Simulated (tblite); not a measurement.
# Geometry relaxation, with input and output: CH$_{4}$Cl$_{2}$OSn (part 2 of 2)

CH$_{4}$Cl$_{2}$OSn; GFN1-xTB, R-SCC, GB solvent (tblite 0.8.0). The geometry comes from this level: PBE0-D4/def2-TZVP. The settings are looser than a standard set-up, so the numbers are not reference values.

Geometry of the input (Å):
```
C  -1.4897  0.2416  -0.0291
Sn 0.5961  -0.0044  -0.2150
O  1.3106  -0.8217  1.3968
Cl 1.1930  -1.3486  -2.0087
Cl 1.7194  1.9980  -0.5450
H  -1.6859  0.9398  0.7832
H  -1.8828  0.6329  -0.9655
H  -1.9343  -0.7279  0.1908
H  2.2620  -0.9559  1.3754
```

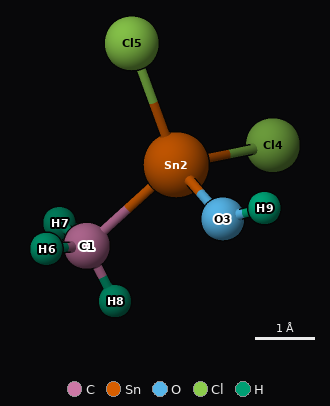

The geometry at step 26 of the log (ball-and-stick view, seen at a tilt; atoms are numbered from 1 in the order of the input).

Trajectory as extended XYZ, continued:
```
9
Properties=species:S:1:pos:R:3:forces:R:3 step=15 energy=-545.03023
C    -1.5016    0.2378   -0.0162   -0.1231  -0.0066   0.0571
Sn    0.6057    0.0409   -0.3217    0.0798  -0.0843   0.1683
O     1.3118   -0.7850    1.3136    0.0257   0.0281  -0.0716
Cl    1.1981   -1.3712   -2.0639    0.0315  -0.0458  -0.0978
Cl    1.7364    2.0514   -0.5683    0.0517   0.0894  -0.0376
H    -1.6519    0.9222    0.8054    0.0283  -0.0145  -0.0208
H    -1.9208    0.6256   -0.9344    0.0655  -0.0298   0.0569
H    -1.8934   -0.7419    0.2131    0.0325   0.0148  -0.0099
H     2.2041   -1.0259    1.5552   -0.1920   0.0488  -0.0445
9
Properties=species:S:1:pos:R:3:forces:R:3 step=16 energy=-545.03313
C    -1.4981    0.2377   -0.0174   -0.0927  -0.0176   0.0729
Sn    0.6088    0.0418   -0.3246    0.0838  -0.0410   0.0649
O     1.3008   -0.7827    1.3122    0.0143   0.0191  -0.0468
Cl    1.1965   -1.3672   -2.0758    0.0290  -0.0279  -0.0626
Cl    1.7353    2.0579   -0.5794    0.0409   0.0536  -0.0259
H    -1.6344    0.9194    0.8092   -0.0088  -0.0272  -0.0350
H    -1.9313    0.6254   -0.9302    0.0946  -0.0448   0.0854
H    -1.8739   -0.7476    0.2155   -0.0033   0.0426  -0.0097
H     2.1846   -1.0310    1.5734   -0.1578   0.0431  -0.0433
9
Properties=species:S:1:pos:R:3:forces:R:3 step=17 energy=-545.03500
C    -1.4974    0.2369   -0.0159   -0.0084  -0.0221   0.0567
Sn    0.6126    0.0432   -0.3288    0.0440   0.0115  -0.0439
O     1.2952   -0.7785    1.3046    0.0728  -0.0250   0.0336
Cl    1.1969   -1.3675   -2.0862    0.0213   0.0003  -0.0241
Cl    1.7369    2.0656   -0.5866    0.0225   0.0107  -0.0188
H    -1.6249    0.9171    0.8121   -0.0292  -0.0148  -0.0133
H    -1.9367    0.6242   -0.9252    0.0929  -0.0404   0.0719
H    -1.8632   -0.7509    0.2179   -0.0305   0.0237   0.0015
H     2.1691   -1.0363    1.5910   -0.1854   0.0562  -0.0636
9
Properties=species:S:1:pos:R:3:forces:R:3 step=18 energy=-545.03581
C    -1.4969    0.2361   -0.0143    0.0713  -0.0284   0.0454
Sn    0.6157    0.0427   -0.3287    0.0053   0.0484  -0.1162
O     1.2923   -0.7774    1.3031   -0.1631   0.0326  -0.0165
Cl    1.1974   -1.3669   -2.0918    0.0169   0.0166   0.0018
Cl    1.7378    2.0690   -0.5909    0.0116  -0.0165  -0.0123
H    -1.6203    0.9158    0.8130   -0.0420   0.0061   0.0235
H    -1.9371    0.6228   -0.9215    0.0746  -0.0228   0.0284
H    -1.8581   -0.7521    0.2188   -0.0527  -0.0122   0.0182
H     2.1575   -1.0363    1.5951    0.0780  -0.0238   0.0277
9
Properties=species:S:1:pos:R:3:forces:R:3 step=19 energy=-545.03686
C    -1.4953    0.2347   -0.0115    0.1050  -0.0245   0.0212
Sn    0.6188    0.0460   -0.3373   -0.0265   0.0539  -0.1176
O     1.2908   -0.7728    1.2934   -0.0138  -0.0247   0.0624
Cl    1.1986   -1.3690   -2.0985    0.0146   0.0283   0.0095
Cl    1.7403    2.0749   -0.5942    0.0057  -0.0287  -0.0153
H    -1.6183    0.9139    0.8153   -0.0330   0.0202   0.0469
H    -1.9386    0.6210   -0.9165    0.0635  -0.0123   0.0031
H    -1.8555   -0.7531    0.2212   -0.0485  -0.0386   0.0263
H     2.1475   -1.0417    1.6109   -0.0672   0.0263  -0.0365
9
Properties=species:S:1:pos:R:3:forces:R:3 step=20 energy=-545.03785
C    -1.4924    0.2334   -0.0095    0.0868  -0.0211   0.0176
Sn    0.6207    0.0486   -0.3441   -0.0283   0.0348  -0.0722
O     1.2885   -0.7707    1.2895   -0.0075  -0.0217   0.0535
Cl    1.1995   -1.3691   -2.1025    0.0168   0.0268   0.0038
Cl    1.7415    2.0776   -0.5971    0.0087  -0.0244  -0.0184
H    -1.6168    0.9128    0.8172   -0.0203   0.0159   0.0472
H    -1.9385    0.6196   -0.9129    0.0592  -0.0077  -0.0081
H    -1.8537   -0.7543    0.2231   -0.0340  -0.0377   0.0277
H     2.1395   -1.0441    1.6191   -0.0814   0.0350  -0.0512
9
Properties=species:S:1:pos:R:3:forces:R:3 step=21 energy=-545.03997
C    -1.4830    0.2295   -0.0036    0.0135  -0.0090   0.0143
Sn    0.6258    0.0548   -0.3601   -0.0186  -0.0150   0.0413
O     1.2777   -0.7663    1.2835   -0.0811   0.0227  -0.0224
Cl    1.2018   -1.3668   -2.1138    0.0228   0.0210  -0.0074
Cl    1.7444    2.0836   -0.6069    0.0170  -0.0147  -0.0226
H    -1.6104    0.9100    0.8231    0.0090  -0.0138   0.0298
H    -1.9362    0.6154   -0.9036    0.0506  -0.0021  -0.0201
H    -1.8469   -0.7587    0.2282    0.0058  -0.0103   0.0292
H     2.1152   -1.0478    1.6361   -0.0191   0.0215  -0.0420
9
Properties=species:S:1:pos:R:3:forces:R:3 step=22 energy=-545.04109
C    -1.4767    0.2270    0.0002   -0.0224  -0.0017   0.0092
Sn    0.6289    0.0576   -0.3676   -0.0148  -0.0238   0.0612
O     1.2665   -0.7638    1.2820   -0.1195   0.0433  -0.0563
Cl    1.2034   -1.3635   -2.1222    0.0247   0.0220  -0.0027
Cl    1.7460    2.0872   -0.6154    0.0180  -0.0194  -0.0203
H    -1.6033    0.9080    0.8274    0.0158  -0.0347   0.0162
H    -1.9342    0.6127   -0.8979    0.0454  -0.0027  -0.0165
H    -1.8394   -0.7625    0.2317    0.0195   0.0126   0.0306
H     2.0972   -1.0488    1.6447    0.0331   0.0044  -0.0213
9
Properties=species:S:1:pos:R:3:forces:R:3 step=23 energy=-545.04241
C    -1.4688    0.2236    0.0051   -0.0514   0.0067   0.0008
Sn    0.6323    0.0600   -0.3744   -0.0133  -0.0169   0.0455
O     1.2479   -0.7611    1.2824   -0.1345   0.0535  -0.0745
Cl    1.2057   -1.3573   -2.1332    0.0263   0.0233   0.0088
Cl    1.7478    2.0905   -0.6277    0.0180  -0.0290  -0.0135
H    -1.5922    0.9050    0.8334    0.0139  -0.0555   0.0005
H    -1.9299    0.6092   -0.8912    0.0311  -0.0037  -0.0076
H    -1.8279   -0.7679    0.2366    0.0247   0.0382   0.0316
H     2.0734   -1.0483    1.6519    0.0852  -0.0166   0.0084
9
Properties=species:S:1:pos:R:3:forces:R:3 step=24 energy=-545.04317
C    -1.4657    0.2221    0.0074   -0.0483   0.0086  -0.0038
Sn    0.6328    0.0602   -0.3750   -0.0116  -0.0029   0.0126
O     1.2363   -0.7602    1.2846   -0.1000   0.0401  -0.0560
Cl    1.2074   -1.3530   -2.1370    0.0264   0.0216   0.0146
Cl    1.7487    2.0900   -0.6338    0.0180  -0.0320  -0.0083
H    -1.5870    0.9031    0.8363    0.0054  -0.0538  -0.0020
H    -1.9256    0.6077   -0.8893    0.0120  -0.0018  -0.0042
H    -1.8225   -0.7700    0.2392    0.0168   0.0398   0.0298
H     2.0640   -1.0462    1.6504    0.0814  -0.0199   0.0172
9
Properties=species:S:1:pos:R:3:forces:R:3 step=25 energy=-545.04373
C    -1.4659    0.2219    0.0081   -0.0291   0.0075  -0.0076
Sn    0.6309    0.0592   -0.3720   -0.0094   0.0085  -0.0151
O     1.2296   -0.7607    1.2882   -0.0278   0.0124  -0.0178
Cl    1.2089   -1.3497   -2.1355    0.0266   0.0144   0.0116
Cl    1.7492    2.0864   -0.6352    0.0205  -0.0249  -0.0053
H    -1.5864    0.9018    0.8371   -0.0046  -0.0350   0.0039
H    -1.9207    0.6074   -0.8908   -0.0118   0.0021  -0.0031
H    -1.8221   -0.7697    0.2406    0.0029   0.0238   0.0243
H     2.0649   -1.0428    1.6424    0.0327  -0.0089   0.0091
9
Properties=species:S:1:pos:R:3:forces:R:3 step=26 energy=-545.04391
C    -1.4678    0.2224    0.0075   -0.0129   0.0047  -0.0080
Sn    0.6291    0.0585   -0.3697   -0.0090   0.0082  -0.0151
O     1.2299   -0.7615    1.2898    0.0206  -0.0047   0.0045
Cl    1.2098   -1.3492   -2.1323    0.0267   0.0087   0.0047
Cl    1.7496    2.0835   -0.6334    0.0230  -0.0160  -0.0059
H    -1.5890    0.9015    0.8366   -0.0076  -0.0174   0.0101
H    -1.9187    0.6079   -0.8929   -0.0237   0.0046  -0.0041
H    -1.8249   -0.7682    0.2407   -0.0040   0.0077   0.0187
H     2.0704   -1.0411    1.6365   -0.0132   0.0042  -0.0050
9
Properties=species:S:1:pos:R:3:forces:R:3 step=27 energy=-545.04401
C    -1.4692    0.2228    0.0071   -0.0038   0.0025  -0.0066
Sn    0.6281    0.0584   -0.3692   -0.0083   0.0041  -0.0065
O     1.2314   -0.7617    1.2897    0.0361  -0.0097   0.0106
Cl    1.2107   -1.3494   -2.1305    0.0262   0.0061   0.0004
Cl    1.7503    2.0821   -0.6322    0.0238  -0.0110  -0.0070
H    -1.5909    0.9011    0.8364   -0.0069  -0.0056   0.0129
H    -1.9184    0.6083   -0.8940   -0.0284   0.0057  -0.0044
H    -1.8269   -0.7671    0.2411   -0.0059  -0.0028   0.0137
H     2.0734   -1.0406    1.6345   -0.0329   0.0107  -0.0129
9
Properties=species:S:1:pos:R:3:forces:R:3 step=28 energy=-545.04417
C    -1.4707    0.2231    0.0067    0.0053  -0.0007  -0.0025
Sn    0.6271    0.0589   -0.3700   -0.0067  -0.0027   0.0077
O     1.2328   -0.7613    1.2886    0.0405  -0.0110   0.0120
Cl    1.2129   -1.3493   -2.1294    0.0248   0.0037  -0.0043
Cl    1.7522    2.0806   -0.6317    0.0236  -0.0055  -0.0084
H    -1.5929    0.8998    0.8370   -0.0042   0.0116   0.0133
H    -1.9192    0.6086   -0.8947   -0.0321   0.0054  -0.0013
H    -1.8287   -0.7660    0.2425   -0.0067  -0.0162   0.0032
H     2.0748   -1.0406    1.6339   -0.0446   0.0155  -0.0199
9
Properties=species:S:1:pos:R:3:forces:R:3 step=29 energy=-545.04437
C    -1.4716    0.2231    0.0067    0.0088  -0.0041   0.0054
Sn    0.6264    0.0599   -0.3721   -0.0034  -0.0076   0.0170
O     1.2325   -0.7603    1.2865    0.0270  -0.0072   0.0078
Cl    1.2164   -1.3483   -2.1300    0.0222   0.0027  -0.0059
Cl    1.7554    2.0795   -0.6332    0.0216  -0.0028  -0.0084
H    -1.5933    0.8976    0.8388   -0.0009   0.0273   0.0075
H    -1.9211    0.6087   -0.8943   -0.0327   0.0024   0.0080
H    -1.8287   -0.7656    0.2451   -0.0062  -0.0251  -0.0114
H     2.0723   -1.0409    1.6354   -0.0364   0.0143  -0.0200
9
Properties=species:S:1:pos:R:3:forces:R:3 step=30 energy=-545.04456
C    -1.4716    0.2228    0.0073    0.0049  -0.0063   0.0140
Sn    0.6263    0.0613   -0.3751    0.0005  -0.0076   0.0152
O     1.2297   -0.7587    1.2840    0.0007   0.0000   0.0004
Cl    1.2210   -1.3462   -2.1325    0.0186   0.0034  -0.0031
Cl    1.7596    2.0788   -0.6369    0.0176  -0.0043  -0.0066
H    -1.5917    0.8951    0.8415    0.0016   0.0360  -0.0041
H    -1.9242    0.6083   -0.8926   -0.0287  -0.0033   0.0226
H    -1.8266   -0.7662    0.2484   -0.0046  -0.0251  -0.0260
H     2.0658   -1.0413    1.6387   -0.0105   0.0071  -0.0124
9
Properties=species:S:1:pos:R:3:forces:R:3 step=31 energy=-545.04473
C    -1.4710    0.2222    0.0083   -0.0028  -0.0063   0.0187
Sn    0.6265    0.0624   -0.3778    0.0027  -0.0032   0.0045
O     1.2259   -0.7572    1.2821   -0.0248   0.0067  -0.0061
Cl    1.2253   -1.3439   -2.1356    0.0150   0.0049   0.0021
Cl    1.7634    2.0784   -0.6413    0.0130  -0.0083  -0.0038
H    -1.5891    0.8933    0.8441    0.0023   0.0341  -0.0151
H    -1.9274    0.6078   -0.8901   -0.0219  -0.0087   0.0348
H    -1.8235   -0.7675    0.2510   -0.0027  -0.0171  -0.0335
H     2.0583   -1.0416    1.6421    0.0190  -0.0021  -0.0015
9
Properties=species:S:1:pos:R:3:forces:R:3 step=32 energy=-545.04492
C    -1.4704    0.2215    0.0096   -0.0105  -0.0047   0.0191
Sn    0.6268    0.0635   -0.3803    0.0032   0.0032  -0.0092
O     1.2215   -0.7558    1.2806   -0.0449   0.0117  -0.0106
Cl    1.2300   -1.3412   -2.1387    0.0113   0.0059   0.0074
Cl    1.7676    2.0777   -0.6459    0.0083  -0.0124  -0.0003
H    -1.5863    0.8923    0.8465    0.0019   0.0246  -0.0231
H    -1.9312    0.6070   -0.8869   -0.0135  -0.0125   0.0415
H    -1.8204   -0.7694    0.2529   -0.0006  -0.0051  -0.0339
H     2.0508   -1.0418    1.6450    0.0448  -0.0107   0.0092
9
Properties=species:S:1:pos:R:3:forces:R:3 step=33 energy=-545.04516
C    -1.4705    0.2208    0.0113   -0.0154  -0.0019   0.0148
Sn    0.6266    0.0644   -0.3825    0.0025   0.0093  -0.0212
O     1.2169   -0.7545    1.2795   -0.0569   0.0142  -0.0125
Cl    1.2361   -1.3380   -2.1410    0.0069   0.0047   0.0107
Cl    1.7730    2.0757   -0.6505    0.0035  -0.0136   0.0034
H    -1.5840    0.8921    0.8484    0.0007   0.0094  -0.0256
H    -1.9361    0.6062   -0.8828   -0.0049  -0.0134   0.0395
H    -1.8178   -0.7715    0.2541    0.0017   0.0080  -0.0264
H     2.0443   -1.0414    1.6464    0.0619  -0.0168   0.0172
9
Properties=species:S:1:pos:R:3:forces:R:3 step=34 energy=-545.04542
C    -1.4718    0.2203    0.0129   -0.0132   0.0009   0.0066
Sn    0.6253    0.0650   -0.3836    0.0017   0.0112  -0.0238
O     1.2137   -0.7538    1.2792   -0.0503   0.0116  -0.0090
Cl    1.2430   -1.3349   -2.1410    0.0025  -0.0001   0.0089
Cl    1.7788    2.0719   -0.6535    0.0003  -0.0087   0.0061
H    -1.5837    0.8929    0.8493   -0.0007  -0.0055  -0.0187
H    -1.9413    0.6055   -0.8791    0.0004  -0.0093   0.0254
H    -1.8176   -0.7730    0.2539    0.0030   0.0155  -0.0118
H     2.0420   -1.0403    1.6448    0.0563  -0.0156   0.0164
9
Properties=species:S:1:pos:R:3:forces:R:3 step=35 energy=-545.04556
C    -1.4740    0.2205    0.0134   -0.0046   0.0017  -0.0002
Sn    0.6236    0.0649   -0.3828    0.0024   0.0070  -0.0144
O     1.2139   -0.7541    1.2801   -0.0260   0.0047  -0.0019
Cl    1.2469   -1.3337   -2.1384    0.0004  -0.0061   0.0026
Cl    1.7819    2.0682   -0.6529    0.0006   0.0004   0.0062
H    -1.5859    0.8942    0.8485   -0.0016  -0.0099  -0.0064
H    -1.9439    0.6056   -0.8780   -0.0011  -0.0027   0.0075
H    -1.8200   -0.7729    0.2527    0.0023   0.0116   0.0006
H     2.0459   -1.0389    1.6403    0.0276  -0.0067   0.0060
9
Properties=species:S:1:pos:R:3:forces:R:3 step=36 energy=-545.04559
C    -1.4751    0.2209    0.0130    0.0010   0.0012  -0.0024
Sn    0.6227    0.0647   -0.3818    0.0034   0.0022  -0.0050
O     1.2154   -0.7547    1.2809   -0.0075  -0.0001   0.0025
Cl    1.2472   -1.3342   -2.1363    0.0005  -0.0084  -0.0015
Cl    1.7821    2.0669   -0.6512    0.0020   0.0054   0.0050
H    -1.5878    0.8948    0.8476   -0.0013  -0.0058   0.0003
H    -1.9438    0.6059   -0.8787   -0.0041   0.0004   0.0006
H    -1.8221   -0.7721    0.2519    0.0012   0.0045   0.0032
H     2.0499   -1.0383    1.6375    0.0048   0.0006  -0.0028
```

Results in brief:

| quantity | value |
| --- | --- |
| outcome | converged |
| total energy | −20.030056 hartree |
| largest force | 0.009 eV/Å |
| dipole moment | 3.29 D |
| hardware | 1 thread of Intel Xeon (Sapphire Rapids), 64 GiB of memory available, shared host |
| wall time | 0.83 s |
| peak memory | 0.11 GiB |

Settings noted for this run: accuracy; epsilon; kernel; solvent_model. These settings are looser than, or depart from, a standard set-up, so the numbers are not reference values for this system.
